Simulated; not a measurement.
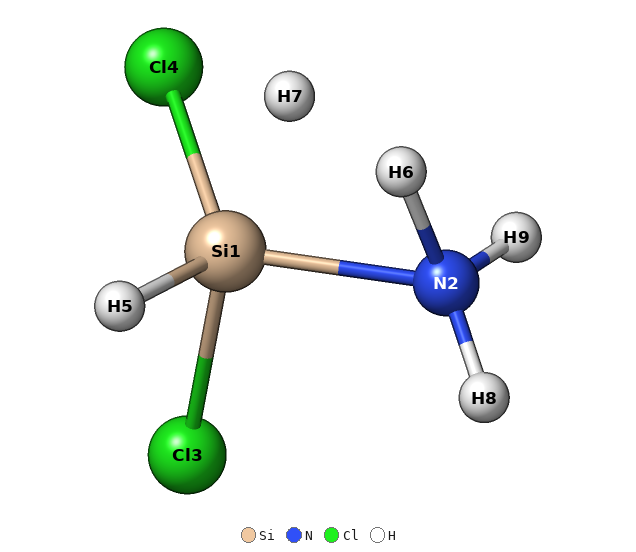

Sticks follow a distance rule. Harmonic vibrations computed with RKS PBE0-D4/def2-TZVP at a stationary point of the same level.

### How many imaginary frequencies does it have?

A first-order saddle point: one imaginary frequency, 1469i cm⁻¹.

### List the wavenumbers.

21 modes: 1469i, 126, 192, 246, 285, 462, 515, 567, 634, 726, 806, 849, 919, 1076, 1490, 1563, 1658, 1898, 2278, 3506, 3609 cm⁻¹.

Timing: the PBE0-D4/def2-TZVP vibrational analysis behind this (9 atoms in its input) took 1.8 min on 4 threads of Arm Neoverse V1. The host was shared with other jobs. The program was a development build.
